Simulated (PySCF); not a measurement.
# cyclopropylboronic acid (C3H7BO2): core binding energies at several levels of theory

How much do the core binding energies of cyclopropylboronic acid (C3H7BO2) (`OB(O)C1CC1`) depend on the level of theory, and what does each level cost?

The runs use PySCF 2.14.0, with density-fitted response routines of our own; the level of theory stands in each step. All values are computed, except where a source is named. Atoms count from 0, in the outputs and in this text.

## Step 1: The molecule as given

13 atoms, charge 0, multiplicity 1; geometry from: GFN2-xTB. The atoms were then displaced at random by about 0.01 Å, so the start is not that level's minimum.

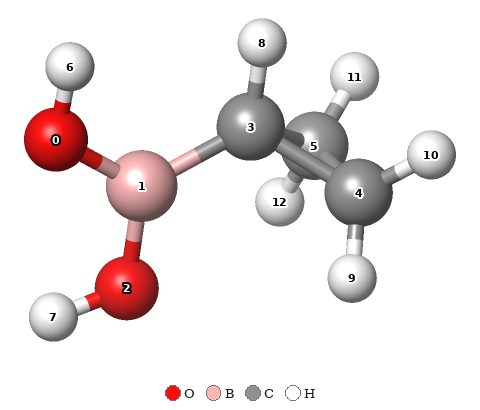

The starting geometry (oxygen red, boron pink, carbon grey, hydrogen white), atoms numbered.

## Step 2: Geometry optimisation at PBE0-D3(BJ)/def2-SVP

Job settings and geometry (Å):

```
{"job": {"xc": "PBE0", "basis": "def2-SVP", "d3": "d3bj", "grid": 1, "shake": 0.01, "kind": "geom"}, "charge": 0, "multiplicity": 1}
O      2.266130     0.939960    -0.318460
B      1.152710     0.136640    -0.390980
O      1.246900    -0.980420    -1.144950
C     -0.160410     0.441060     0.356690
C     -1.515810     0.050790    -0.283520
C     -1.029110    -0.693760     0.906980
H      2.160160     1.750510     0.210000
H      2.138320    -1.072700    -1.559470
H     -0.228520     1.353600     0.973860
H     -1.475700    -0.431990    -1.224280
H     -2.355120     0.730490    -0.142960
H     -1.510800    -0.552800     1.866540
H     -0.682960    -1.688270     0.740230
```

On the command line:

```bash
$ OMP_NUM_THREADS=1 python probes_run.py task.json out
```

This one command runs all jobs of the session in turn.

What it wrote:

```text
step   0  E = -293.37521521  max force = 0.031157
step   1  E = -293.37742491  max force = 0.007239
step   2  E = -293.37865236  max force = 0.001818
step   3  E = -293.37885329  max force = 0.001399
step   4  E = -293.37885995  max force = 0.000814
step   5  E = -293.37887516  max force = 0.000268
step   6  E = -293.37888354  max force = 0.000293
optimisation converged
```

Run time: 58 s. Hardware: 1 thread of Arm Neoverse N1, shared host.

The steps of the relaxation:

```csv
step,energy from step 0 (eV),largest force component (eV/Å)
0,0.0000,1.6022
1,-0.0601,0.3722
2,-0.0935,0.0935
3,-0.0990,0.0719
4,-0.0992,0.0419
5,-0.0996,0.0138
6,-0.0998,0.0151
```

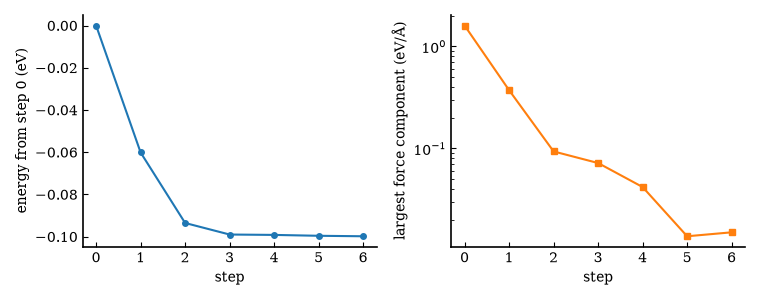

Energy and largest force along the relaxation.

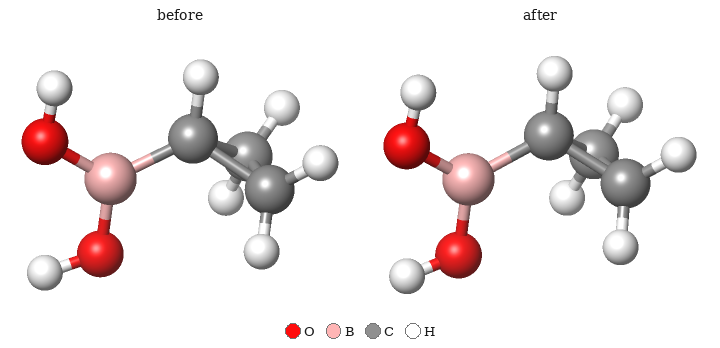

Before and after, at one scale.

Close pairs (by a distance rule), those that changed most:

| bond | before (Å) | after (Å) | change (Å) |
| --- | --- | --- | --- |
| C4–H9 | 1.058 | 1.093 | +0.035 |
| C3–C4 | 1.549 | 1.517 | -0.032 |
| C5–H12 | 1.066 | 1.093 | +0.027 |
| O2–H7 | 0.987 | 0.963 | -0.024 |
| B1–C3 | 1.541 | 1.560 | +0.019 |
| C3–C5 | 1.531 | 1.516 | -0.016 |
| O0–H6 | 0.973 | 0.961 | -0.013 |
| B1–O2 | 1.351 | 1.362 | +0.011 |

The final coordinates are the input of the step that follows.

```
                         at the end point                value
rotational constants (GHz, main isotopes)  6.847, 2.497, 2.133
                        dipole moment (D)                 1.37
```

## Step 3: X-ray photoelectron lines: SCAN, X2C

Job settings and geometry (Å):

```
{"job": {"kind": "xps"}, "charge": 0, "multiplicity": 1}
O      2.132183     1.112737    -0.548212
B      1.098203     0.218497    -0.483186
O      1.185748    -0.908529    -1.243516
C     -0.166707     0.428858     0.405717
C     -1.512617    -0.024050    -0.127580
C     -0.873530    -0.784277     0.976234
H      1.996029     1.877799     0.016601
H      2.001330    -0.923762    -1.755586
H     -0.199447     1.322977     1.039479
H     -1.529066    -0.477081    -1.122551
H     -2.381811     0.597658     0.104178
H     -1.296522    -0.695950     1.980613
H     -0.446374    -1.763695     0.745086
```

With the program's defaults for keys left out, this is: delta-SCF UKS SCAN, pcX-2 on the ionised atom, pcseg-1 elsewhere, spin-free X2C.

What it wrote:

```text
ground state, core basis on atom 0 (O), 150 functions
  cycle   1  E = -293.74812849  |g| = 9.76e-01
  cycle   2  E = -293.46598642  |g| = 1.57e+00
  cycle   3  E = -293.92421407  |g| = 1.33e-01
  cycle   4  E = -293.92727798  |g| = 6.02e-02
  cycle   5  E = -293.92808989  |g| = 1.48e-02
  cycle   6  E = -293.92810924  |g| = 9.94e-03
  cycle   7  E = -293.92812750  |g| = 2.19e-03
  cycle   8  E = -293.92812887  |g| = 5.44e-04
  cycle   9  E = -293.92813045  |g| = 4.05e-05
  E(ground) = -293.94068257 Eh
hole in O 1s of atom 0
  cycle   1  E = -273.31645684  |g| = 2.22e+00
  cycle   2  E = -271.46811530  |g| = 2.62e+00
  cycle   3  E = -273.75948668  |g| = 8.31e-01
  cycle   4  E = -274.04336578  |g| = 4.06e-01
  cycle   5  E = -274.11593956  |g| = 1.11e-01
  cycle   6  E = -274.11844777  |g| = 6.97e-02
  cycle   7  E = -274.12042263  |g| = 1.12e-02
  cycle   8  E = -274.12047712  |g| = 4.41e-03
  cycle   9  E = -274.12048659  |g| = 1.16e-03
  cycle  10  E = -274.12048779  |g| = 6.87e-04
  cycle  11  E = -274.12048693  |g| = 1.64e-04
  E(ion) = -274.13413090 Eh   <S^2> = 0.7614   hole on atom = 1.000   binding energy = 538.964 eV
ground state, core basis on atom 1 (B), 150 functions
  cycle   1  E = -293.89587460  |g| = 8.43e-02
  cycle   2  E = -293.89413314  |g| = 1.22e-01
  cycle   3  E = -293.89680419  |g| = 1.69e-02
  cycle   4  E = -293.89684241  |g| = 9.35e-03
  cycle   5  E = -293.89685760  |g| = 2.16e-03
  cycle   6  E = -293.89685907  |g| = 3.64e-04
  E(ground) = -293.91306506 Eh
hole in B 1s of atom 1
  cycle   1  E = -286.26851450  |g| = 1.18e+00
  cycle   2  E = -284.97476291  |g| = 1.82e+00
  cycle   3  E = -286.51557936  |g| = 4.93e-01
  cycle   4  E = -286.62557700  |g| = 2.56e-01
  cycle   5  E = -286.65402135  |g| = 1.05e-01
  cycle   6  E = -286.65785760  |g| = 4.19e-02
  cycle   7  E = -286.65849561  |g| = 1.58e-02
  cycle   8  E = -286.65856404  |g| = 1.05e-02
  cycle   9  E = -286.65861304  |g| = 1.84e-03
  cycle  10  E = -286.65861484  |g| = 1.05e-03
  cycle  11  E = -286.65861662  |g| = 6.20e-04
  cycle  12  E = -286.65861653  |g| = 1.79e-04
  E(ion) = -286.67439571 Eh   <S^2> = 0.7716   hole on atom = 1.000   binding energy = 196.974 eV
ground state, core basis on atom 3 (C), 150 functions
  cycle   1  E = -293.89976592  |g| = 5.70e-02
  cycle   2  E = -293.89975793  |g| = 1.50e-02
  cycle   3  E = -293.89972563  |g| = 1.82e-02
  cycle   4  E = -293.89981051  |g| = 1.38e-03
  cycle   5  E = -293.89981049  |g| = 5.13e-04
  cycle   6  E = -293.89980854  |g| = 1.04e-04
  E(ground) = -293.91544559 Eh
hole in C 1s of atom 3
  cycle   1  E = -282.66911733  |g| = 1.52e+00
  cycle   2  E = -281.86536793  |g| = 1.93e+00
  cycle   3  E = -283.17545599  |g| = 3.95e-01
  cycle   4  E = -283.22059620  |g| = 2.19e-01
  cycle   5  E = -283.23753058  |g| = 6.33e-02
  cycle   6  E = -283.23882091  |g| = 2.22e-02
  cycle   7  E = -283.23900765  |g| = 1.04e-02
  cycle   8  E = -283.23905099  |g| = 4.22e-03
  cycle   9  E = -283.23906050  |g| = 1.62e-03
  cycle  10  E = -283.23906318  |g| = 5.23e-04
  cycle  11  E = -283.23906435  |g| = 9.91e-05
  E(ion) = -283.25297600 Eh   <S^2> = 0.7704   hole on atom = 1.000   binding energy = 290.141 eV
ground state, core basis on atom 4 (C), 150 functions
  cycle   1  E = -293.90002013  |g| = 5.77e-02
  cycle   2  E = -293.89994803  |g| = 2.39e-02
  cycle   3  E = -293.89993799  |g| = 2.48e-02
  cycle   4  E = -293.90009051  |g| = 1.58e-03
  cycle   5  E = -293.90009157  |g| = 4.52e-04
  E(ground) = -293.91533704 Eh
hole in C 1s of atom 4
  cycle   1  E = -282.65607689  |g| = 1.51e+00
  cycle   2  E = -281.92426328  |g| = 1.88e+00
  cycle   3  E = -283.17340761  |g| = 3.52e-01
  cycle   4  E = -283.21442342  |g| = 1.57e-01
  cycle   5  E = -283.22196070  |g| = 7.55e-02
  cycle   6  E = -283.22396075  |g| = 2.04e-02
  cycle   7  E = -283.22413091  |g| = 8.52e-03
  cycle   8  E = -283.22416703  |g| = 3.23e-03
  cycle   9  E = -283.22417237  |g| = 2.06e-03
  cycle  10  E = -283.22417558  |g| = 8.85e-04
  cycle  11  E = -283.22417626  |g| = 1.93e-04
  E(ion) = -283.23817845 Eh   <S^2> = 0.7715   hole on atom = 1.000   binding energy = 290.540 eV
```

Wall time 52 s (1 thread of Arm Neoverse N1, shared host).

The holes in one table. −ε is the ground-state orbital energy:

```csv
hole,stands for,environment,ΔSCF (eV),−ε (eV),⟨S²⟩
O1s on O0,"O0, O2","oxygen bonded to B, H",538.96,516.9,0.761
B1s on B1,B1,"boron bonded to C, 2 O",196.97,180.7,0.772
C1s on C3,C3,three-membered-ring carbon,290.14,273.3,0.770
C1s on C4,"C4, C5",three-membered-ring carbon,290.54,273.6,0.771
```

Each hole run stands for the others of its class of like atoms.

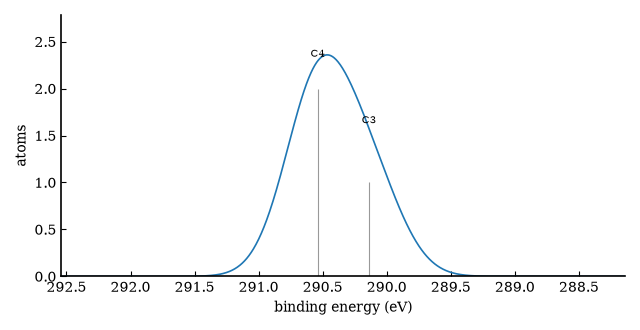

The C1s photoelectron lines, weighted by the number of atoms. Lines are broadened to a width of 0.60 eV (Gaussian).

## Step 4: Core holes by ΔSCF: B3LYP, X2C

Same as in step 3 but for these lines:

```diff
@@ -1,2 +1,2 @@
-{"job": {"kind": "xps"}, "charge": 0, "multiplicity": 1}
+{"job": {"kind": "xps", "xc": "B3LYP"}, "charge": 0, "multiplicity": 1}
 O      2.132183     1.112737    -0.548212
```

Method: delta-SCF UKS B3LYP, pcX-2 on the ionised atom, pcseg-1 elsewhere, spin-free X2C.

What it wrote:

```text
ground state, core basis on atom 0 (O), 150 functions
  cycle   1  E = -293.90902786  |g| = 9.37e-01
  cycle   2  E = -293.70454473  |g| = 1.42e+00
  cycle   3  E = -294.06975648  |g| = 8.81e-02
  cycle   4  E = -294.07097726  |g| = 4.90e-02
  cycle   5  E = -294.07153491  |g| = 8.54e-03
  cycle   6  E = -294.07154514  |g| = 4.60e-03
  cycle   7  E = -294.07154905  |g| = 6.71e-04
  cycle   8  E = -294.07154887  |g| = 1.79e-04
  E(ground) = -294.07153189 Eh
hole in O 1s of atom 0
  cycle   1  E = -273.47269051  |g| = 2.23e+00
  cycle   2  E = -272.96807710  |g| = 2.21e+00
  cycle   3  E = -274.18405295  |g| = 4.56e-01
  cycle   4  E = -274.22605537  |g| = 3.15e-01
  cycle   5  E = -274.27014558  |g| = 4.92e-02
  cycle   6  E = -274.27067606  |g| = 2.74e-02
  cycle   7  E = -274.27099994  |g| = 2.67e-03
  cycle   8  E = -274.27100437  |g| = 1.17e-03
  cycle   9  E = -274.27100516  |g| = 2.92e-04
  E(ion) = -274.27101894 Eh   <S^2> = 0.7564   hole on atom = 1.000   binding energy = 538.799 eV
ground state, core basis on atom 1 (B), 150 functions
  cycle   1  E = -294.04297114  |g| = 4.54e-02
  cycle   2  E = -294.04274376  |g| = 4.93e-02
  cycle   3  E = -294.04315523  |g| = 1.28e-02
  cycle   4  E = -294.04318117  |g| = 3.91e-03
  cycle   5  E = -294.04318491  |g| = 8.59e-04
  cycle   6  E = -294.04318485  |g| = 1.29e-04
  E(ground) = -294.04327199 Eh
hole in B 1s of atom 1
  cycle   1  E = -286.39681618  |g| = 1.18e+00
  cycle   2  E = -285.71949986  |g| = 1.56e+00
  cycle   3  E = -286.71895331  |g| = 3.69e-01
  cycle   4  E = -286.77622075  |g| = 1.66e-01
  cycle   5  E = -286.78962905  |g| = 4.91e-02
  cycle   6  E = -286.79042221  |g| = 2.56e-02
  cycle   7  E = -286.79067166  |g| = 4.08e-03
  cycle   8  E = -286.79067671  |g| = 2.85e-03
  cycle   9  E = -286.79068060  |g| = 6.01e-04
  cycle  10  E = -286.79068014  |g| = 2.01e-04
  E(ion) = -286.79075095 Eh   <S^2> = 0.7595   hole on atom = 1.000   binding energy = 197.351 eV
ground state, core basis on atom 3 (C), 150 functions
  cycle   1  E = -294.04376558  |g| = 4.44e-02
  cycle   2  E = -294.04370425  |g| = 2.60e-02
  cycle   3  E = -294.04379210  |g| = 1.78e-02
  cycle   4  E = -294.04385955  |g| = 2.44e-03
  cycle   5  E = -294.04386102  |g| = 3.50e-04
  E(ground) = -294.04389305 Eh
hole in C 1s of atom 3
  cycle   1  E = -282.81596687  |g| = 1.52e+00
  cycle   2  E = -282.16940850  |g| = 1.85e+00
  cycle   3  E = -283.33867697  |g| = 3.14e-01
  cycle   4  E = -283.36938303  |g| = 1.58e-01
  cycle   5  E = -283.37831286  |g| = 3.77e-02
  cycle   6  E = -283.37881523  |g| = 1.09e-02
  cycle   7  E = -283.37886638  |g| = 2.98e-03
  cycle   8  E = -283.37887073  |g| = 1.69e-03
  cycle   9  E = -283.37887215  |g| = 5.53e-04
  cycle  10  E = -283.37887203  |g| = 9.10e-05
  E(ion) = -283.37886541 Eh   <S^2> = 0.7602   hole on atom = 1.000   binding energy = 290.210 eV
ground state, core basis on atom 4 (C), 150 functions
  cycle   1  E = -294.04407009  |g| = 4.29e-02
  cycle   2  E = -294.04404053  |g| = 1.85e-02
  cycle   3  E = -294.04406078  |g| = 1.57e-02
  cycle   4  E = -294.04411926  |g| = 7.90e-04
  cycle   5  E = -294.04411952  |g| = 3.19e-04
  E(ground) = -294.04413926 Eh
hole in C 1s of atom 4
  cycle   1  E = -282.80283726  |g| = 1.52e+00
  cycle   2  E = -282.21947590  |g| = 1.80e+00
  cycle   3  E = -283.33111301  |g| = 2.80e-01
  cycle   4  E = -283.35965526  |g| = 9.35e-02
  cycle   5  E = -283.36267309  |g| = 3.99e-02
  cycle   6  E = -283.36323694  |g| = 1.07e-02
  cycle   7  E = -283.36328723  |g| = 2.62e-03
  cycle   8  E = -283.36329173  |g| = 9.77e-04
  cycle   9  E = -283.36329270  |g| = 6.39e-04
  cycle  10  E = -283.36329342  |g| = 2.17e-04
  E(ion) = -283.36327827 Eh   <S^2> = 0.7606   hole on atom = 1.000   binding energy = 290.641 eV
```

Wall time 56 s (1 thread of Arm Neoverse N1, shared host).

Binding energies by hole, beside the orbital energy of the ground state; the difference holds orbital relaxation and, for a density functional, its self-interaction error:

```
     hole  stands for                 environment  ΔSCF (eV)  −ε (eV)   ⟨S²⟩
O1s on O0      O0, O2       oxygen bonded to B, H     538.80    521.1  0.756
B1s on B1          B1      boron bonded to C, 2 O     197.35    184.4  0.760
C1s on C3          C3  three-membered-ring carbon     290.21    276.6  0.760
C1s on C4      C4, C5  three-membered-ring carbon     290.64    277.0  0.761
```

Each hole run stands for the others of its class of like atoms.

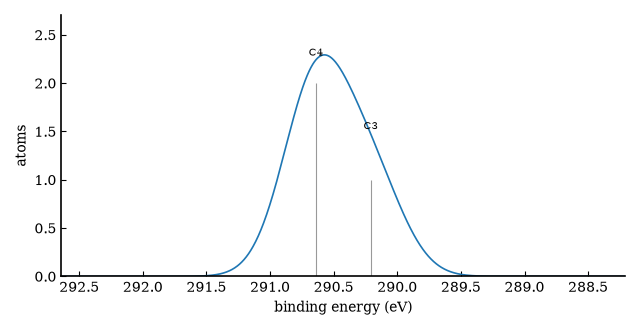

The C1s photoelectron lines, weighted by the number of atoms. Lines are broadened to a width of 0.60 eV (Gaussian).

## Step 5: X-ray photoelectron lines: PBE0, X2C

Same as in step 4 but for these lines:

```diff
@@ -1,2 +1,2 @@
-{"job": {"kind": "xps", "xc": "B3LYP"}, "charge": 0, "multiplicity": 1}
+{"job": {"kind": "xps", "xc": "PBE0"}, "charge": 0, "multiplicity": 1}
 O      2.132183     1.112737    -0.548212
```

Method: delta-SCF UKS PBE0, pcX-2 on the ionised atom, pcseg-1 elsewhere, spin-free X2C.

What it wrote:

```text
ground state, core basis on atom 0 (O), 150 functions
  cycle   1  E = -293.59211599  |g| = 8.44e-01
  cycle   2  E = -293.47686197  |g| = 1.18e+00
  cycle   3  E = -293.72397699  |g| = 7.05e-02
  cycle   4  E = -293.72477848  |g| = 3.75e-02
  cycle   5  E = -293.72510457  |g| = 6.70e-03
  cycle   6  E = -293.72511115  |g| = 3.28e-03
  cycle   7  E = -293.72511278  |g| = 5.91e-04
  cycle   8  E = -293.72511306  |g| = 1.45e-04
  E(ground) = -293.72520681 Eh
hole in O 1s of atom 0
  cycle   1  E = -273.14275768  |g| = 2.23e+00
  cycle   2  E = -272.95287323  |g| = 2.00e+00
  cycle   3  E = -273.90181640  |g| = 3.47e-01
  cycle   4  E = -273.92167139  |g| = 2.31e-01
  cycle   5  E = -273.94346799  |g| = 2.99e-02
  cycle   6  E = -273.94369173  |g| = 1.53e-02
  cycle   7  E = -273.94380454  |g| = 1.67e-03
  cycle   8  E = -273.94380620  |g| = 6.84e-04
  cycle   9  E = -273.94380609  |g| = 2.80e-04
  E(ion) = -273.94390909 Eh   <S^2> = 0.7575   hole on atom = 1.000   binding energy = 538.277 eV
ground state, core basis on atom 1 (B), 150 functions
  cycle   1  E = -293.69579775  |g| = 6.07e-02
  cycle   2  E = -293.69546953  |g| = 6.02e-02
  cycle   3  E = -293.69607335  |g| = 1.65e-02
  cycle   4  E = -293.69611937  |g| = 4.00e-03
  cycle   5  E = -293.69612290  |g| = 6.85e-04
  cycle   6  E = -293.69612241  |g| = 9.85e-05
  E(ground) = -293.69630506 Eh
hole in B 1s of atom 1
  cycle   1  E = -286.07690485  |g| = 1.18e+00
  cycle   2  E = -285.57826513  |g| = 1.43e+00
  cycle   3  E = -286.40757890  |g| = 3.48e-01
  cycle   4  E = -286.46035569  |g| = 1.31e-01
  cycle   5  E = -286.46857927  |g| = 3.32e-02
  cycle   6  E = -286.46892895  |g| = 2.03e-02
  cycle   7  E = -286.46909039  |g| = 3.00e-03
  cycle   8  E = -286.46909516  |g| = 2.03e-03
  cycle   9  E = -286.46909753  |g| = 7.82e-04
  cycle  10  E = -286.46909859  |g| = 2.24e-04
  E(ion) = -286.46924815 Eh   <S^2> = 0.7646   hole on atom = 1.000   binding energy = 196.658 eV
ground state, core basis on atom 3 (C), 150 functions
  cycle   1  E = -293.69772212  |g| = 5.99e-02
  cycle   2  E = -293.69768148  |g| = 2.40e-02
  cycle   3  E = -293.69770408  |g| = 2.22e-02
  cycle   4  E = -293.69780891  |g| = 1.79e-03
  cycle   5  E = -293.69781040  |g| = 2.73e-04
  E(ground) = -293.69795794 Eh
hole in C 1s of atom 3
  cycle   1  E = -282.48860888  |g| = 1.52e+00
  cycle   2  E = -281.98798791  |g| = 1.73e+00
  cycle   3  E = -283.01293479  |g| = 3.01e-01
  cycle   4  E = -283.04332282  |g| = 1.34e-01
  cycle   5  E = -283.04985241  |g| = 3.21e-02
  cycle   6  E = -283.05023113  |g| = 8.50e-03
  cycle   7  E = -283.05026411  |g| = 2.84e-03
  cycle   8  E = -283.05026924  |g| = 1.54e-03
  cycle   9  E = -283.05027163  |g| = 6.62e-04
  cycle  10  E = -283.05027113  |g| = 8.94e-05
  E(ion) = -283.05037683 Eh   <S^2> = 0.7636   hole on atom = 1.000   binding energy = 289.735 eV
ground state, core basis on atom 4 (C), 150 functions
  cycle   1  E = -293.69767217  |g| = 5.89e-02
  cycle   2  E = -293.69765227  |g| = 1.75e-02
  cycle   3  E = -293.69764982  |g| = 1.77e-02
  cycle   4  E = -293.69772400  |g| = 8.18e-04
  cycle   5  E = -293.69772315  |g| = 2.34e-04
  E(ground) = -293.69785069 Eh
hole in C 1s of atom 4
  cycle   1  E = -282.47678719  |g| = 1.52e+00
  cycle   2  E = -282.03541406  |g| = 1.68e+00
  cycle   3  E = -283.00579428  |g| = 2.69e-01
  cycle   4  E = -283.03330878  |g| = 7.81e-02
  cycle   5  E = -283.03552546  |g| = 3.21e-02
  cycle   6  E = -283.03590468  |g| = 8.88e-03
  cycle   7  E = -283.03594067  |g| = 2.67e-03
  cycle   8  E = -283.03594592  |g| = 9.51e-04
  cycle   9  E = -283.03594766  |g| = 4.07e-04
  E(ion) = -283.03604316 Eh   <S^2> = 0.7640   hole on atom = 1.000   binding energy = 290.123 eV
```

Wall time 53 s (1 thread of Arm Neoverse N1, shared host).

The holes in one table. −ε is the ground-state orbital energy:

| hole | stands for | environment | ΔSCF (eV) | −ε (eV) | ⟨S²⟩ |
| --- | --- | --- | --- | --- | --- |
| O1s on O0 | O0, O2 | oxygen bonded to B, H | 538.28 | 523.3 | 0.758 |
| B1s on B1 | B1 | boron bonded to C, 2 O | 196.66 | 185.2 | 0.765 |
| C1s on C3 | C3 | three-membered-ring carbon | 289.74 | 278.0 | 0.764 |
| C1s on C4 | C4, C5 | three-membered-ring carbon | 290.12 | 278.4 | 0.764 |

Each hole run stands for the others of its class of like atoms.

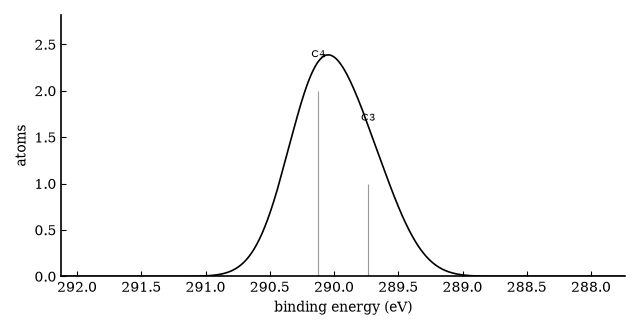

The C1s photoelectron lines, weighted by the number of atoms. Lines are broadened to a width of 0.60 eV (Gaussian).

(Part 1 of 3 ends here.)
